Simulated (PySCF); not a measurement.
# NMR shielding calculation, with input and output: C₆H₄F₄

C₆H₄F₄, SMILES FC1=C(C(F)(F)F)C=CC1, computed with GIAO wB97X-D/pcSseg-1 NMR shielding, non-relativistic, gas phase (PySCF 2.14.0).

The geometry comes from this level: GFN2-xTB. Figures and captions count atoms from 1; the log counts them from 0 in places.

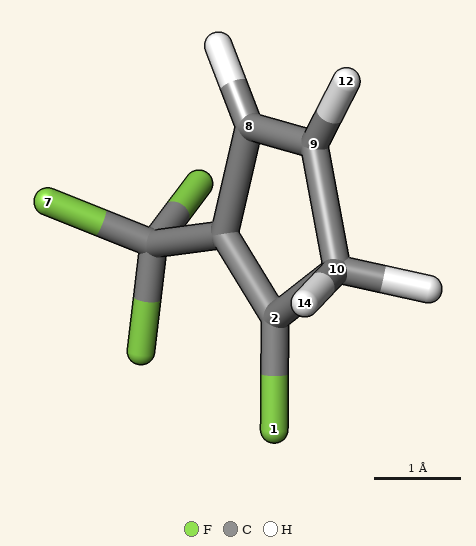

Figure 1. The structure (stick view, seen at a tilt; atoms are numbered from 1 in the order of the input). Bond lengths as drawn: C–C 1.34 to 1.49 Å, C–F 1.33 to 1.35 Å and C–H 1.07 to 1.09 Å.

## The input
```
{"job": {"kind": "nmr", "xc": "wB97X-D", "basis": "pcSseg-1", "pop": false}, "charge": 0, "multiplicity": 1}
F     -0.034116    -2.030443    -1.183003
C     -0.302761    -0.897117    -0.546907
C      0.564373    -0.038767     0.020735
C      2.051020    -0.115857     0.095012
F      2.561305    -1.202599    -0.491440
F      2.488768    -0.123227     1.369072
F      2.636432     0.948352    -0.487804
C     -0.199971     1.056971     0.596018
C     -1.504634     0.853839     0.374156
C     -1.702448    -0.417952    -0.379822
H      0.258355     1.880696     1.109985
H     -2.316749     1.486415     0.676035
H     -2.309770    -1.140228     0.169722
H     -2.190480    -0.260556    -1.343925
```

The first line tells a small driver script what to run in PySCF; the rest is the geometry in Å.

Launched with:
```bash
OMP_NUM_THREADS=1 python <driver script> task.json out
```

## The program's output
```
coarse grid: 13344 points
cycle   1  E = -629.8494919053  dE =  2.206e+00  |g| = 1.054e+00  |ddm| = 3.667e+00
cycle   2  E = -629.8334590068  dE =  1.603e-02  |g| = 1.213e+00  |ddm| = 1.307e+00
cycle   3  E = -630.0484659006  dE = -2.150e-01  |g| = 7.504e-02  |ddm| = 6.775e-01
cycle   4  E = -630.0493050720  dE = -8.392e-04  |g| = 4.003e-02  |ddm| = 8.709e-02
cycle   5  E = -630.0496493766  dE = -3.443e-04  |g| = 1.235e-02  |ddm| = 4.413e-02
cycle   6  E = -630.0496826719  dE = -3.330e-05  |g| = 2.650e-03  |ddm| = 1.391e-02
cycle   7  E = -630.0496850957  dE = -2.424e-06  |g| = 8.956e-04  |ddm| = 3.497e-03
final grid: 135152 points
cycle   8  E = -630.1358466188  dE = -2.313e-04  |g| = 1.017e-02  |ddm| = 6.187e-02
cycle   9  E = -630.1358471661  dE = -5.473e-07  |g| = 1.065e-02  |ddm| = 1.613e-02
cycle  10  E = -630.1358624109  dE = -1.524e-05  |g| = 8.639e-04  |ddm| = 6.333e-03
cycle  11  E = -630.1358625569  dE = -1.460e-07  |g| = 4.637e-04  |ddm| = 1.427e-03
cycle  12  E = -630.1358626010  dE = -4.415e-08  |g| = 1.217e-04  |ddm| = 5.441e-04
cycle  13  E = -630.1358626050  dE = -4.044e-09  |g| = 4.038e-05  |ddm| = 1.625e-04
cycle  14  E = -630.1358626057  dE = -6.862e-10  |g| = 1.272e-05  |ddm| = 8.081e-05
```

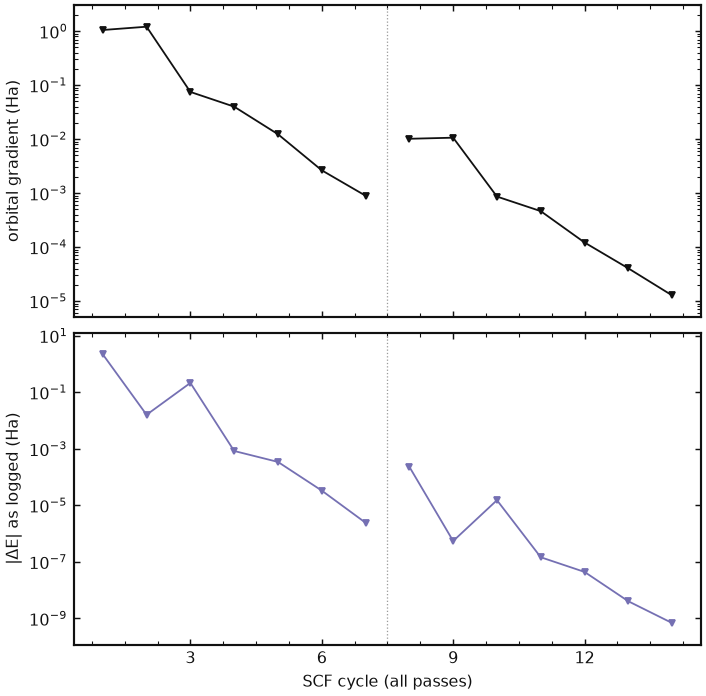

Figure 2. Convergence of the self-consistent field: orbital gradient and size of the energy change against the SCF cycle. The dotted line marks the change from a coarse to the final integration grid. The first 7 cycles use a coarse grid, the final grid takes over at cycle 8, and the field converges after 14 cycles in all.

```
converged SCF energy = -630.1358626057

GIAO shielding tensors (ppm)
atom      isotropic    diamagn.    paramagn.     s11        s22        s33       span
  0 F      289.327     472.547    -183.220    163.568    247.896    456.517    292.949
  1 C        6.559     247.582    -241.023    -72.864     31.395     61.145    134.009
  2 C       67.056     268.844    -201.787    -10.571     81.009    130.731    141.302
  3 C       56.334     236.755    -180.421     51.371     55.530     62.101     10.730
  4 F      266.326     471.524    -205.198    183.077    265.784    350.117    167.039
  5 F      243.330     472.911    -229.581    160.198    231.481    338.312    178.114
  6 F      243.207     472.899    -229.692    160.036    231.414    338.172    178.136
  7 C       48.775     248.802    -200.027    -60.839     59.500    147.664    208.502
  8 C       57.342     256.394    -199.051    -53.693     66.424    159.296    212.989
  9 C      144.921     254.099    -109.178    136.444    140.610    157.708     21.265
 10 H       25.082      30.941      -5.859     23.158     24.397     27.691      4.533
 11 H       25.714      30.948      -5.234     24.110     25.407     27.625      3.515
 12 H       28.583      28.931      -0.348     24.479     26.778     34.492     10.013
 13 H       28.583      28.925      -0.342     24.477     26.777     34.494     10.016
```

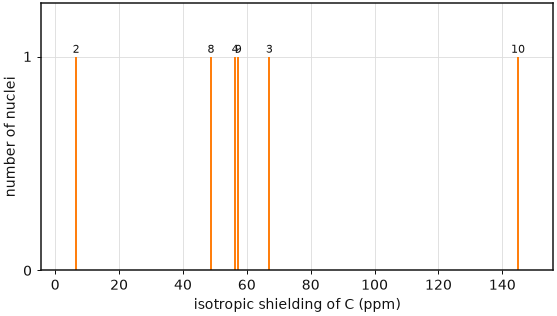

Figure 3. Isotropic shieldings of the carbon nuclei in this fixed geometry, labelled by atom number; shielding grows to the right, so chemical shift grows to the left. The least shielded is C2 (6.6 ppm), the most shielded C10 (144.9 ppm).

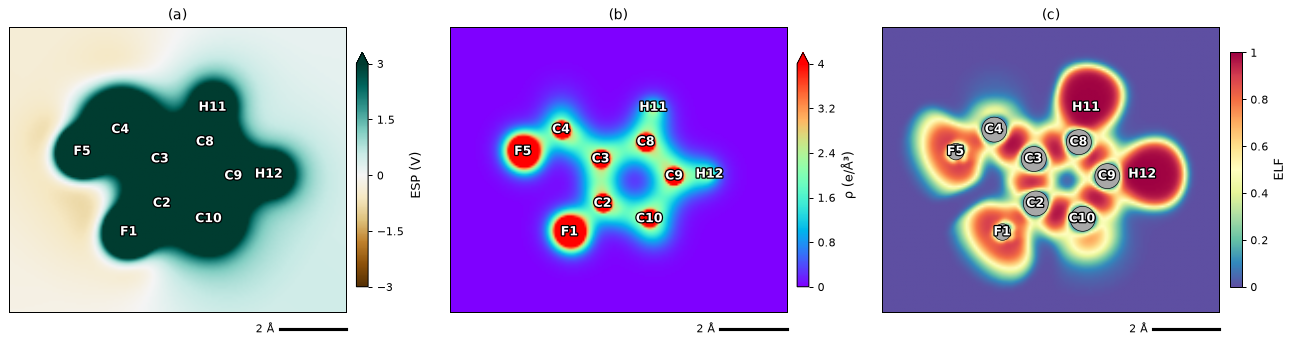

Figure 4. (a) molecular electrostatic potential; (b) total electron density; (c) ELF on the plane of atoms C10, C9 and H12. Grey discs, where drawn, cover atomic cores. The section cuts through F, C and H sites. C–C (1.34 Å): ρ at the midpoint is about 2.3 e/Å³; the ELF peaks at about 0.95 between the atoms (a double or triple bond).

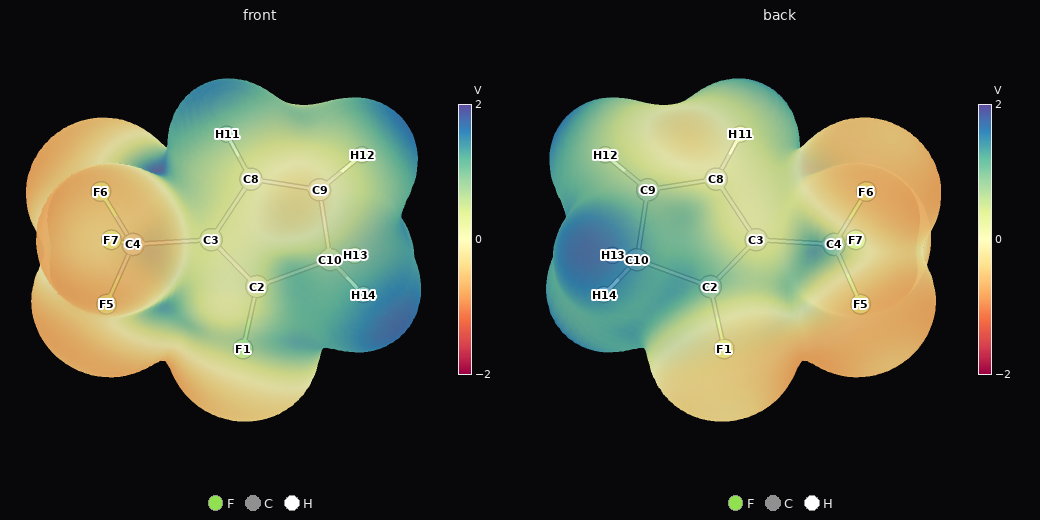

Figure 5. The molecular electrostatic potential painted on the density surface at 0.004 e/bohr³, seen at a tilt and from behind; red is negative and blue positive.

## Results in brief

| quantity | value |
| --- | --- |
| outcome | converged |
| total energy | −630.135863 hartree |
| HOMO | −8.88 eV |
| LUMO | 0.54 eV |
| dipole moment | 3.76 D |
| isotropic shielding, F | 243.2 to 289.3 ppm |
| isotropic shielding, C | 6.6 to 144.9 ppm |
| isotropic shielding, H | 25.1 to 28.6 ppm |
| hardware | 1 CPU thread, shared host |
| wall time | 40 s |
| peak memory | 0.87 GiB |

## Remarks

Settings chosen away from the usual ones: wB97X-D/pcSseg-1.

Hardware: one thread of Intel Xeon Platinum 8375C. The machine was shared with other jobs.
